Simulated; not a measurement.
# Be6Tl2Ag: what a guessed cell relaxes into, part 2 of 3

Where does this trial cell of Be6Tl2Ag go when cell and atoms are let free?

DFT PBE, scalar-relativistic, plane waves, PAW. The steps go on from the part before.

**3. Coarse relaxation**

File input.yaml:

```yaml
crystal:
  lattice:
    - [0.0, 3.88729082, 3.88729082]
    - [3.88729082, 0.0, 3.88729082]
    - [3.88729082, 3.88729082, 0.0]
  atoms:
    - { symbol: Be, position: [0.76000001, 0.23999999, 0.23999999] }
    - { symbol: Be, position: [0.23999999, 0.76000001, 0.23999999] }
    - { symbol: Be, position: [0.23999999, 0.76000001, 0.76000001] }
    - { symbol: Be, position: [0.76000001, 0.23999999, 0.76000001] }
    - { symbol: Be, position: [0.23999999, 0.23999999, 0.76000001] }
    - { symbol: Be, position: [0.76000001, 0.76000001, 0.23999999] }
    - { symbol: Tl, position: [0.25, 0.25, 0.25] }
    - { symbol: Tl, position: [0.75, 0.75, 0.75] }
    - { symbol: Ag, position: [0.0, 0.0, 0.0] }
basis:
  ecutwfc: 420
kpoints:
  mp_grid: { grid: [4, 4, 4] }
hamiltonian:
  xc: pbe
scf:
  occupations: { method: gaussian, width: 0.1 }
  lower_state_search: "off"
output:
  forces: true
  stress: true
  eigenvalues: true
relax:
  adjacent_minimum: "off"
  f_tol: 0.04
  max_steps: 70
  cell: { stress_tol: 0.4 }
```

The run is started by

```sh
dft run input.yaml --threads 1 --pin off --max-ram 2048MiB --backend cpu --events-out ev --progress --plain --runs-dir out
```

Output:

```text
Warning: RAYON_NUM_THREADS=1 ignored (pool sized by the plan → 1); use --threads N
Engine: dft, aarch64-unknown-linux-gnu
Pseudopotentials: kind: paw
Pseudopotential: Be, paw, valence charge 2, recommended cutoff 420 eV (normal), Be.paw
Pseudopotential: Tl, paw, valence charge 13, recommended cutoff 420 eV (normal), Tl.paw
Pseudopotential: Ag, paw, valence charge 19, recommended cutoff 420 eV (normal), Ag.paw
Functional definition: PBE
  parameter kappa = 0.804
  parameter beta = 0.06672455060314922
  exchange = pbe_x(kappa = kappa, mu = beta*pi^2/3)
  correlation = pbe_c(beta = beta)
Crystal: 9 atoms, lattice volume = 117.482 Å³
Basis set: ecut = 420 eV, 2277 PW (Γ), exchange–correlation on 80×80×80 points (8 copies of the dense FFT grid, shifted against one another)
Bands: 38, of which v1, the nominal top of the filled ones, is band 29 counted from 1 (28 counted from 0)
Symmetry: 48 space group operations
Space group: Fm-3m (ITA 225), of the structure as read, at distance tolerance 4.9e-5 Å
k-points: 8 of 64
Non-local potential: Be, projectors of the file, l = 0: 2, l = 1: 2, l = 2: 1
Non-local potential: Tl, projectors of the file, l = 0: 2, l = 1: 2, l = 2: 2, l = 3: 1
Non-local potential: Ag, projectors of the file, l = 0: 3, l = 1: 2, l = 2: 2, l = 3: 1
PAW form: soft (Blöchl's): semilocal exchange-correlation on the pseudo side does not see the compensation charge
PAW one-centre angular grid: Be, 110 points (default); XC on 64 Gauss nodes
PAW one-centre angular grid: Tl, 590 points (default); XC on 64 Gauss nodes
PAW one-centre angular grid: Ag, 590 points (default); XC on 64 Gauss nodes
Initial density: superposition of atomic densities (neutral atoms: chi_scale 0, normalization atom), corrected by the library's trained network
Initial wavefunctions: pseudopotential atomic-orbital guess
Functional: x = pbe(κ = 0.804, μ = 0.2195149727645171), c = pbe(β = 0.06672455060314922)
SCF iter   1: F=—  HF=-31021.493210 eV  |F-HF|=—  |Δ(HF+E_count)|=         —  Δρ=9.75e-3  dr2=3.44e-1  ethr=1.77e-3  ⟨swp⟩=8.5  Hψ=1637  notcnv=0  defer=2
preconditioner: auto → Resta (q_TF=auto, 2.418 Å⁻¹)  ε∞=5.3  [insulator: Δε(μ)=0.259 eV  Ē_g=11.616 eV  σ=0.100 eV  W_gap=0.55  n_scr=26 (ndim 8)  ℏωp=24.0 eV  f_vac=0.000  D(μ)=4.51/eV (n_scr^D=26)  ε∞_Penn≈5.3]
SCF iter   2: F=—  HF=-31021.408149 eV  |F-HF|=—  |Δ(HF+E_count)|=   8.51e-2  Δρ=4.41e-3  dr2=4.59e-2  ethr=6.03e-4  ⟨swp⟩=2.0  Hψ=472  notcnv=0  defer=20
SCF iter   3: F=—  HF=-31021.392279 eV  |F-HF|=—  |Δ(HF+E_count)|=   1.59e-2  Δρ=1.27e-3  dr2=4.62e-3  ethr=8.05e-5  ⟨swp⟩=2.0  Hψ=377  notcnv=0  defer=20
SCF iter   4: F=—  HF=-31021.391120 eV  |F-HF|=—  |Δ(HF+E_count)|=   1.16e-3  Δρ=1.71e-4  dr2=5.01e-5  ethr=8.11e-6  ⟨swp⟩=2.0  Hψ=392  notcnv=0  defer=20
SCF iter   5: F=—  HF=-31021.391075 eV  |F-HF|=—  |Δ(HF+E_count)|=   4.51e-5  Δρ=4.09e-5  dr2=2.21e-6  ethr=8.79e-8  ⟨swp⟩=2.0  Hψ=375  notcnv=0  defer=22
SCF iter   6: F=-31021.391074 eV  HF=-31021.391074 eV  |F-HF|=1.36e-8  |Δ(HF+E_count)|=   2.50e-7  Δρ=9.01e-6  dr2=7.13e-8  ethr=1.75e-10  ⟨swp⟩=8.2  Hψ=1629  notcnv=0
SCF 1 converged in 6 iterations: F = -31021.391074 eV  dr2 = 7.13e-8
relax step   1: F+E_penalty+E_count = -31021.39107437 eV  Δ(F+E_penalty+E_count) = +0.000e0 eV  max|allowed force component| = 6.936e0 eV/Å  Δτ_max = 0.0000 Å  P = +33.970 GPa  Ω = 117.482 Å³  (6 SCF iters, dr2 threshold 1.00e-7 eV, accepted)
Crystal: 9 atoms, lattice volume = 117.559 Å³
Initial density: handed on by an earlier stage of this run
Initial wavefunctions: those handed on with the density
iter 1 solved again at ethr=1.04e-3 eV; its pass at ethr=3.10e-3 eV (dr2=5.92e-1 eV) is discarded
SCF iter   1: F=—  HF=-31027.225258 eV  |F-HF|=—  |Δ(HF+E_count)|=         —  Δρ=1.37e-2  dr2=5.96e-1  ethr=1.04e-3  ⟨swp⟩=1.1  Hψ=1668  notcnv=0
preconditioner: auto → Resta (q_TF=auto, 2.418 Å⁻¹)  ε∞=5.5  [insulator: Δε(μ)=0.145 eV  Ē_g=11.289 eV  σ=0.100 eV  W_gap=0.64  n_scr=26 (ndim 8)  ℏωp=24.0 eV  f_vac=0.000  D(μ)=2.33/eV (n_scr^D=14)  ε∞_Penn≈5.5]
SCF iter   2: F=—  HF=-31027.097071 eV  |F-HF|=—  |Δ(HF+E_count)|=   1.28e-1  Δρ=7.49e-3  dr2=1.32e-1  ethr=1.04e-3  ⟨swp⟩=2.0  Hψ=385  notcnv=0
SCF iter   3: F=—  HF=-31027.059228 eV  |F-HF|=—  |Δ(HF+E_count)|=   3.78e-2  Δρ=2.65e-3  dr2=9.37e-3  ethr=2.32e-4  ⟨swp⟩=2.0  Hψ=497  notcnv=0  defer=11
SCF iter   4: F=—  HF=-31027.057012 eV  |F-HF|=—  |Δ(HF+E_count)|=   2.22e-3  Δρ=4.08e-4  dr2=1.42e-4  ethr=1.64e-5  ⟨swp⟩=2.0  Hψ=482  notcnv=0  defer=11
SCF iter   5: F=—  HF=-31027.057005 eV  |F-HF|=—  |Δ(HF+E_count)|=   6.98e-6  Δρ=6.74e-5  dr2=7.02e-6  ethr=2.49e-7  ⟨swp⟩=2.4  Hψ=360  notcnv=0  defer=11
SCF iter   6: F=-31027.057003 eV  HF=-31027.057003 eV  |F-HF|=2.66e-7  |Δ(HF+E_count)|=   1.94e-6  Δρ=1.79e-5  dr2=4.72e-7  ethr=1.58e-9  ⟨swp⟩=12.9  Hψ=1504  notcnv=0
SCF 2 converged in 6 iterations: F = -31027.057003 eV  dr2 = 4.72e-7
relax step   2: F+E_penalty+E_count = -31027.05700271 eV  Δ(F+E_penalty+E_count) = -5.666e0 eV  max|allowed force component| = 3.419e0 eV/Å  Δτ_max = 0.1887 Å  P = +16.080 GPa  Ω = 117.559 Å³  energy of the carried Pulay correction = -2.911e-5 eV  (6 SCF iters, dr2 threshold 9.00e-7 eV, accepted)
Crystal: 9 atoms, lattice volume = 115.018 Å³
Basis set: ecut = 420 eV, 2229 PW (Γ), exchange–correlation on 80×80×80 points (8 copies of the dense FFT grid, shifted against one another)
iter 1 solved again at ethr=2.16e-3 eV; its pass at ethr=3.10e-3 eV (dr2=1.23e0 eV) is discarded
SCF iter   1: F=—  HF=-31029.965539 eV  |F-HF|=—  |Δ(HF+E_count)|=         —  Δρ=1.76e-2  dr2=1.27e0  ethr=2.16e-3  ⟨swp⟩=1.1  Hψ=1682  notcnv=0
preconditioner: auto → Resta (q_TF=auto, 2.427 Å⁻¹)  ε∞=5.8  [insulator: Δε(μ)=0.133 eV  Ē_g=11.038 eV  σ=0.100 eV  W_gap=0.61  n_scr=26 (ndim 8)  ℏωp=24.2 eV  f_vac=0.000  D(μ)=2.34/eV (n_scr^D=14)  ε∞_Penn≈5.8]
SCF iter   2: F=—  HF=-31029.663260 eV  |F-HF|=—  |Δ(HF+E_count)|=   3.02e-1  Δρ=9.14e-3  dr2=2.94e-1  ethr=2.16e-3  ⟨swp⟩=2.0  Hψ=393  notcnv=0
SCF iter   3: F=—  HF=-31029.572302 eV  |F-HF|=—  |Δ(HF+E_count)|=   9.10e-2  Δρ=2.38e-3  dr2=6.90e-3  ethr=5.15e-4  ⟨swp⟩=2.0  Hψ=465  notcnv=0  defer=21
SCF iter   4: F=—  HF=-31029.570704 eV  |F-HF|=—  |Δ(HF+E_count)|=   1.60e-3  Δρ=4.15e-4  dr2=1.46e-4  ethr=1.21e-5  ⟨swp⟩=2.0  Hψ=500  notcnv=0  defer=21
SCF iter   5: F=—  HF=-31029.570719 eV  |F-HF|=—  |Δ(HF+E_count)|=   1.50e-5  Δρ=1.20e-4  dr2=1.25e-5  ethr=2.56e-7  ⟨swp⟩=2.0  Hψ=329  notcnv=0  defer=21
SCF iter   6: F=-31029.570718 eV  HF=-31029.570719 eV  |F-HF|=4.89e-8  |Δ(HF+E_count)|=   1.81e-7  Δρ=1.49e-5  dr2=2.27e-7  ethr=1.58e-9  ⟨swp⟩=8.1  Hψ=1428  notcnv=0
SCF 3 converged in 6 iterations: F = -31029.570718 eV  dr2 = 2.27e-7
relax step   3: F+E_penalty+E_count = -31029.57071849 eV  Δ(F+E_penalty+E_count) = -2.514e0 eV  max|allowed force component| = 1.246e0 eV/Å  Δτ_max = 0.1948 Å  P = +10.208 GPa  Ω = 115.018 Å³  energy of the carried Pulay correction = +9.403e-4 eV  (6 SCF iters, dr2 threshold 9.00e-7 eV, accepted)
Crystal: 9 atoms, lattice volume = 126.176 Å³
Basis set: ecut = 420 eV, 2445 PW (Γ), exchange–correlation on 80×80×80 points (8 copies of the dense FFT grid, shifted against one another)
iter 1 solved again at ethr=4.99e-4 eV; its pass at ethr=3.10e-3 eV (dr2=2.85e-1 eV) is discarded
SCF iter   1: F=—  HF=-31030.286531 eV  |F-HF|=—  |Δ(HF+E_count)|=         —  Δρ=1.26e-2  dr2=2.88e-1  ethr=4.99e-4  ⟨swp⟩=1.1  Hψ=1575  notcnv=0
preconditioner: auto → Resta (q_TF=auto, 2.390 Å⁻¹)  ε∞=5.6  [insulator: Δε(μ)=0.206 eV  Ē_g=10.818 eV  σ=0.100 eV  W_gap=0.73  n_scr=26 (ndim 8)  ℏωp=23.1 eV  f_vac=0.000  D(μ)=1.81/eV (n_scr^D=14)  ε∞_Penn≈5.6]
SCF iter   2: F=—  HF=-31030.213771 eV  |F-HF|=—  |Δ(HF+E_count)|=   7.28e-2  Δρ=4.99e-3  dr2=2.38e-2  ethr=4.99e-4  ⟨swp⟩=2.0  Hψ=469  notcnv=0
SCF iter   3: F=—  HF=-31030.207776 eV  |F-HF|=—  |Δ(HF+E_count)|=   6.00e-3  Δρ=2.34e-3  dr2=7.05e-3  ethr=4.18e-5  ⟨swp⟩=2.0  Hψ=538  notcnv=0
SCF iter   4: F=—  HF=-31030.205574 eV  |F-HF|=—  |Δ(HF+E_count)|=   2.20e-3  Δρ=3.17e-4  dr2=1.47e-4  ethr=1.24e-5  ⟨swp⟩=2.1  Hψ=401  notcnv=0
SCF iter   5: F=—  HF=-31030.205569 eV  |F-HF|=—  |Δ(HF+E_count)|=   5.10e-6  Δρ=6.04e-5  dr2=2.63e-6  ethr=2.57e-7  ⟨swp⟩=2.0  Hψ=374  notcnv=0
SCF iter   6: F=-31030.205569 eV  HF=-31030.205569 eV  |F-HF|=8.56e-8  |Δ(HF+E_count)|=   1.30e-7  Δρ=1.29e-5  dr2=1.86e-7  ethr=1.58e-9  ⟨swp⟩=7.5  Hψ=1284  notcnv=0
SCF 4 converged in 6 iterations: F = -31030.205569 eV  dr2 = 1.86e-7
relax step   4: F+E_penalty+E_count = -31030.20556918 eV  Δ(F+E_penalty+E_count) = -6.349e-1 eV  max|allowed force component| = 3.620e-1 eV/Å  Δτ_max = 0.0666 Å  P = +0.249 GPa  Ω = 126.176 Å³  energy of the carried Pulay correction = -3.166e-3 eV  (6 SCF iters, dr2 threshold 9.00e-7 eV, accepted)
Crystal: 9 atoms, lattice volume = 127.335 Å³
iter 1 solved again at ethr=5.53e-5 eV; its pass at ethr=3.10e-3 eV (dr2=3.15e-2 eV) is discarded
SCF iter   1: F=—  HF=-31030.253504 eV  |F-HF|=—  |Δ(HF+E_count)|=         —  Δρ=3.35e-3  dr2=3.38e-2  ethr=5.53e-5  ⟨swp⟩=1.2  Hψ=1343  notcnv=0
preconditioner: auto → Resta (q_TF=auto, 2.386 Å⁻¹)  ε∞=5.8  [insulator: Δε(μ)=0.131 eV  Ē_g=10.544 eV  σ=0.100 eV  W_gap=0.61  n_scr=26 (ndim 8)  ℏωp=23.0 eV  f_vac=0.000  D(μ)=2.39/eV (n_scr^D=14)  ε∞_Penn≈5.8]
SCF iter   2: F=—  HF=-31030.245158 eV  |F-HF|=—  |Δ(HF+E_count)|=   8.35e-3  Δρ=1.45e-3  dr2=7.64e-3  ethr=5.53e-5  ⟨swp⟩=2.4  Hψ=382  notcnv=0
SCF iter   3: F=—  HF=-31030.243030 eV  |F-HF|=—  |Δ(HF+E_count)|=   2.13e-3  Δρ=7.08e-4  dr2=6.85e-4  ethr=1.34e-5  ⟨swp⟩=2.0  Hψ=369  notcnv=0
SCF iter   4: F=—  HF=-31030.242857 eV  |F-HF|=—  |Δ(HF+E_count)|=   1.73e-4  Δρ=1.04e-4  dr2=1.35e-5  ethr=1.20e-6  ⟨swp⟩=2.0  Hψ=496  notcnv=0
SCF iter   5: F=-31030.242852 eV  HF=-31030.242852 eV  |F-HF|=7.93e-8  |Δ(HF+E_count)|=   4.34e-6  Δρ=9.69e-6  dr2=1.55e-7  ethr=1.58e-9  ⟨swp⟩=4.9  Hψ=1343  notcnv=0
SCF 5 converged in 5 iterations: F = -31030.242852 eV  dr2 = 1.55e-7
relax step   5: F+E_penalty+E_count = -31030.24285237 eV  Δ(F+E_penalty+E_count) = -3.728e-2 eV  max|allowed force component| = 1.307e-2 eV/Å  Δτ_max = 0.0330 Å  P = -0.360 GPa  Ω = 127.335 Å³  energy of the carried Pulay correction = -3.572e-3 eV  (5 SCF iters, dr2 threshold 9.00e-7 eV, accepted)
Initial wavefunctions: pseudopotential atomic-orbital guess (no wavefunctions were taken with the density)
iter 1 solved again at ethr=1.05e-6 eV; its pass at ethr=3.10e-3 eV (dr2=5.99e-4 eV) is discarded
SCF iter   1: F=—  HF=-31030.246261 eV  |F-HF|=—  |Δ(HF+E_count)|=         —  Δρ=1.39e-4  dr2=3.62e-6  ethr=1.05e-6  ⟨swp⟩=2.1  Hψ=2174  notcnv=0
preconditioner: auto → Resta (q_TF=auto, 2.386 Å⁻¹)  ε∞=5.8  [insulator: Δε(μ)=0.168 eV  Ē_g=10.549 eV  σ=0.100 eV  W_gap=0.69  n_scr=26 (ndim 8)  ℏωp=23.0 eV  f_vac=0.000  D(μ)=2.12/eV (n_scr^D=14)  ε∞_Penn≈5.8]
SCF iter   2: F=—  HF=-31030.246316 eV  |F-HF|=—  |Δ(HF+E_count)|=   5.56e-5  Δρ=6.93e-5  dr2=8.52e-7  ethr=6.36e-9  ⟨swp⟩=2.0  Hψ=501  notcnv=0
SCF iter   3: F=—  HF=-31030.246323 eV  |F-HF|=—  |Δ(HF+E_count)|=   6.42e-6  Δρ=1.65e-5  dr2=1.20e-7  ethr=1.49e-9  ⟨swp⟩=2.0  Hψ=501  notcnv=0
SCF iter   4: F=-31030.246323 eV  HF=-31030.246323 eV  |F-HF|=1.61e-9  |Δ(HF+E_count)|=   2.16e-7  Δρ=3.08e-6  dr2=5.54e-9  ethr=1.01e-11  ⟨swp⟩=4.0  Hψ=1231  notcnv=0
SCF 6 converged in 4 iterations: F = -31030.246323 eV  dr2 = 5.54e-9
relax step   6: F+E_penalty+E_count = -31030.24632307 eV  Δ(F+E_penalty+E_count) = -3.471e-3 eV  max|allowed force component| = 1.287e-2 eV/Å  Δτ_max = 0.0000 Å  P = -0.360 GPa  Ω = 127.335 Å³  stress off target by 3.60e-1 GPa  SCF on the basis re-selected at this cell (its energy is not comparable with the rows above)  (4 SCF iters)
basis re-selected at this cell: Δ(F+E_penalty+E_count) = -3.471e-3 eV, ΔP = +0.000 GPa vs the last step (what re-selecting the basis moved, of the pressure what is left beyond the Pulay correction that the steps carried, after the strain that the cell walked since its last selection, with what the two solves' SCF thresholds leave and, on support functions, any second-order correction that the steps lacked; it is no measure of the basis error at this ecutwfc). This SCF's stress stands 3.60e-1 GPa from its target on what of the cell is left free (relax.cell.stress_tol is 4.00e-1 GPa) and its largest allowed force component is 1.29e-2 eV/Å (relax.f_tol is 4.00e-2 eV/Å): within both
SCF converged after 4 iterations
Free energy (F): -31030.246323 eV
Harris-Foulkes:  -31030.246323 eV  (|F-HF|=1.61e-9)
Internal energy: -31030.235715 eV  (E = F + TS)
E sigma→0 (E₀):  -31030.241019 eV
Entropy (-TS):   -0.010608 eV (-1.179 meV/atom)
Fermi energy:    10.078930 eV
--- Per-component energies (eV) ---
  E_band       = -315.956337
  E_kinetic    = 1309.747367
  E_local      = -5368.659540  (includes V_loc(G=0)·N_el)
  E_nonlocal   = 738.319787
  E_hartree    = 2306.206994
  E_xc         = -757.990621
  E_vxc        = -636.005552  (∫ρ·V_xc dr)
  E_paw        = -24591.374776  (= ΣΔE_a)
  E_vpaw       = -971.766797  (= ΣTr[D̂ρ^β])
  E_aug_tail   = 0.000374  (compensation charges beyond the density's cutoff)
  E_ewald      = -4666.485301
  E_smearing   = -0.010608  (= −TS)
  E_closure    = 0.000000  (closes the sum)
  Σ components = -31030.246323   (vs F -31030.246323, Δ=0.00e0)
--- Forces (eV/Å), atoms counted from 1 ---
  atom   1  Be     0.01286811     0.00000000    -0.00000000
  atom   2  Be    -0.00000000     0.01286811     0.00000000
  atom   3  Be    -0.01286811    -0.00000000     0.00000000
  atom   4  Be     0.00000000    -0.01286811    -0.00000000
  atom   5  Be    -0.00000000     0.00000000     0.01286811
  atom   6  Be     0.00000000     0.00000000    -0.01286811
  atom   7  Tl    -0.00000000    -0.00000000    -0.00000000
  atom   8  Tl     0.00000000     0.00000000     0.00000000
  atom   9  Ag    -0.00000000     0.00000000    -0.00000000
  max |Σ_I F_I| component: 4.05e-17 eV/Å
--- Stress (GPa, compression-positive) ---
       -0.360325      -0.000000      -0.000000
       -0.000000      -0.360325      -0.000000
       -0.000000      -0.000000      -0.360325
  P = ⅓ Tr σ = -0.3603 GPa (-3.603 kbar)
--- Band table (eV; the first three rows and the last of 8) ---
  k-point 0: bands = ["-83.0388", "-46.4826", "-46.4826", "-46.4826", "-1.5839", "-1.5839", "-1.5839", "-1.5794", "-1.5794", "-1.3770", "-1.3770", "-1.3770", "-1.2566", "-1.2566", "-0.2248", "4.1820", "4.1820", "4.3116", "4.3116", "4.3116", "4.9454", "5.0633", "7.4022", "7.4022", "7.4022", "7.4842", "7.4842", "7.4842", "9.2101", "9.2101", "9.2101", "9.6003", "12.8086", "12.8086", "15.4094", "15.4094", "15.4094", "16.5724"]
  k-point 1: bands = ["-83.0388", "-46.4826", "-46.4826", "-46.4826", "-1.5730", "-1.5559", "-1.5559", "-1.5346", "-1.5346", "-1.4093", "-1.4056", "-1.4056", "-1.3095", "-1.3095", "0.1911", "3.1216", "4.1268", "4.1268", "4.4207", "4.4207", "4.6355", "5.1121", "7.0164", "7.0164", "7.0821", "7.5231", "7.5231", "7.6291", "9.6841", "9.6841", "10.4837", "11.8935", "13.5625", "13.5625", "14.2757", "14.2757", "14.4498", "15.7157"]
  k-point 2: bands = ["-83.0388", "-46.4826", "-46.4826", "-46.4826", "-1.5249", "-1.4938", "-1.4938", "-1.4823", "-1.4662", "-1.4662", "-1.4270", "-1.4270", "-1.4268", "-1.4268", "1.3356", "1.4672", "4.0627", "4.0627", "4.5250", "4.5547", "4.5547", "4.7407", "6.7328", "6.9731", "6.9731", "7.1503", "7.1503", "9.5867", "10.2056", "10.6894", "10.6894", "12.4654", "12.4654", "13.2482", "15.1635", "15.1635", "15.7456", "16.1950"]
  k-point 7: bands = ["-83.0388", "-46.4826", "-46.4826", "-46.4826", "-1.5819", "-1.5537", "-1.5184", "-1.5184", "-1.4744", "-1.4744", "-1.4233", "-1.4109", "-1.3554", "-1.3554", "2.0907", "2.0907", "2.6343", "3.7391", "4.2596", "4.3079", "4.6865", "4.7481", "4.7481", "7.4756", "7.5740", "7.5740", "7.9489", "10.2666", "11.0192", "11.0192", "12.7304", "12.7828", "12.7828", "13.3767", "14.1592", "14.1592", "14.4435", "14.9018"]
--- Relaxed structure (5 steps of the walk, 5 accepted, 1 SCFs on fresh bases) ---
  F+E_penalty+E_count = -31030.24632307 eV   max|allowed force component| = 1.287e-2 eV/Å   (the final SCF, on the basis selected at the relaxed cell)
  cell:  # Å, volume = 127.3355 Å³
    - [9.426438305926045e-34, 3.993065663978542, 3.993065663978542]
    - [3.993065663978542, 1.3247967240459332e-33, 3.993065663978542]
    - [3.993065663978542, 3.993065663978542, 3.8215290246716928e-34]
  atoms:
    - { symbol: Be, position: [0.6978529406925496, 0.3021470593074503, 0.30214705930745034] }
    - { symbol: Be, position: [0.3021470593074503, 0.6978529406925496, 0.30214705930745034] }
    - { symbol: Be, position: [0.3021470593074502, 0.6978529406925496, 0.6978529406925494] }
    - { symbol: Be, position: [0.6978529406925496, 0.3021470593074502, 0.6978529406925494] }
    - { symbol: Be, position: [0.3021470593074503, 0.3021470593074503, 0.6978529406925496] }
    - { symbol: Be, position: [0.6978529406925496, 0.6978529406925496, 0.3021470593074502] }
    - { symbol: Tl, position: [0.24999999999999997, 0.24999999999999997, 0.24999999999999997] }
    - { symbol: Tl, position: [0.7499999999999999, 0.7499999999999999, 0.7499999999999999] }
    - { symbol: Ag, position: [1.983356139907349e-18, -7.933424559629393e-19, -3.274080905458301e-33] }
```

Wall time 18 s (1 thread of Arm Neoverse V1, shared host); peak memory 0.4 GiB.

Step by step:

```
step  energy from step 1 (eV/cell)  largest force component (eV/Å)  pressure (GPa)  volume (Å³)
   1                        0.0000                          6.9358           33.97       117.48
   2                       -5.6659                          3.4193           16.08       117.56
   3                       -8.1796                          1.2456           10.21       115.02
   4                       -8.8145                          0.3620            0.25       126.18
   5                       -8.8518                          0.0131           -0.36       127.34
   6                       -8.8552                          0.0129           -0.36       127.34
```

Step 1 is the start. Step 6 repeats the geometry before it on a plane-wave basis chosen anew for that cell, so its energy need not be comparable with the rows above.

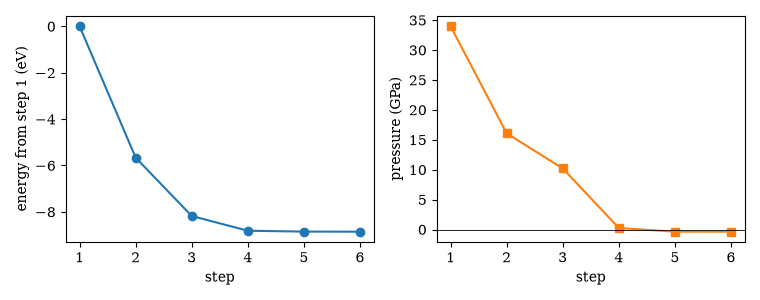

Energy and pressure along the relaxation.

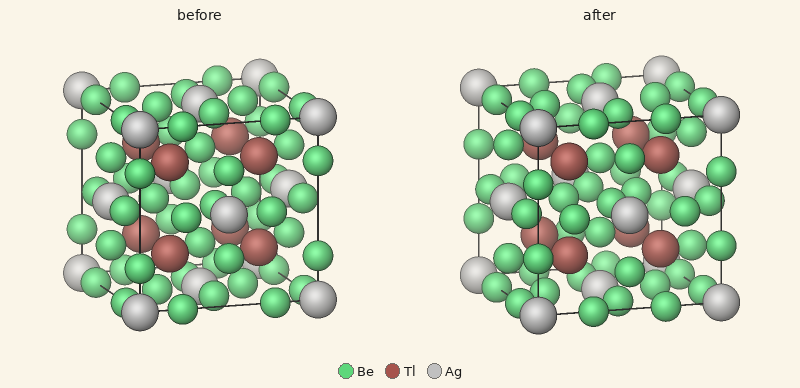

The structure before (left) and after (right) the relaxation, drawn at the same scale.

Lengths and angles in the start's conventional setting:

|  | before | after | change |
| --- | --- | --- | --- |
| a (Å) | 7.775 | 7.986 | +2.7 % |
| b (Å) | 7.775 | 7.986 | +2.7 % |
| c (Å) | 7.775 | 7.986 | +2.7 % |
| volume (Å³/atom) | 13.05 | 14.15 | +8.4 % |
| shortest distance (Å) | 1.866 | 2.235 | +19.8 % |
| space group (0.01 Å) | Fm-3m | Fm-3m | same |

The run keeps the 48 symmetry operations of the start, so it could not have lowered the symmetry.

(Continued in part 3 of 3.)
